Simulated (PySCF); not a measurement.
```xyz
3
charge 0, multiplicity 1
O    -1.5085    0.1837   -0.0140
Si    0.0077    0.1018   -0.0084
O     1.5238    0.0198   -0.0028
```

Work out the structure from the coordinates.

Formula SiO2. Its SMILES string is `O=[Si]=O`. This geometry has D∞h symmetry. All atoms lie on one line. Coordination: 1 Si linear.

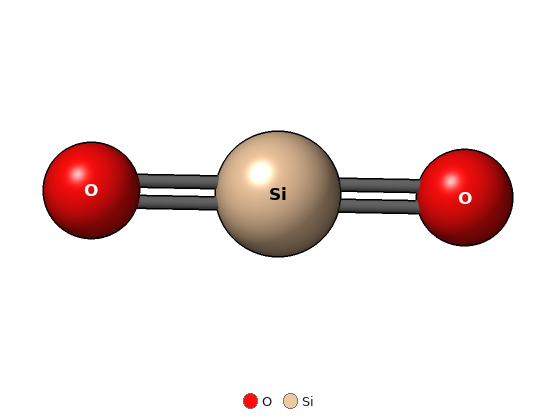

Source: calculation with PySCF.

Time and hardware: the WP04/pcSseg-2 NMR shielding run behind this (3 atoms in its input) took 2.4 s (wall time) on one thread (processor not recorded).
